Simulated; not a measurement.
# Relaxation around Au on the Al site in AlN

Au on the Al site in AlN, a crystal with space group F4̄3m: neutral, in a supercell of 54 atoms whose total spin moment was set to 2 μB. The atoms were relaxed with r²SCAN.

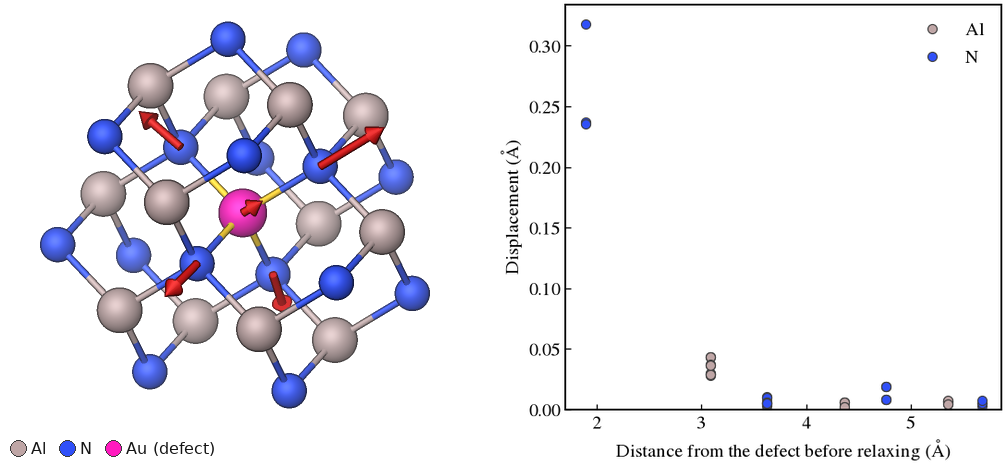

Left: the surroundings of the defect before relaxing, with arrows 5 times as long as the displacements. Right: how far each other atom moves.

The nearest neighbours of the Au atom are four N. Their distance from it grows from 1.89 to 2.15 Å on average. The largest displacement of another atom is 0.32 Å; beyond 4.6 Å, half the shortest distance between a defect and its periodic image, no atom moves by more than 0.02 Å.

The run (relaxation of atoms, r2SCAN, spin-polarised, Al26AuN27, 54 atoms, k-mesh 1×1×1, cutoff 500 eV) took 2.2 min on 4 threads of Arm Neoverse V2, shared host.
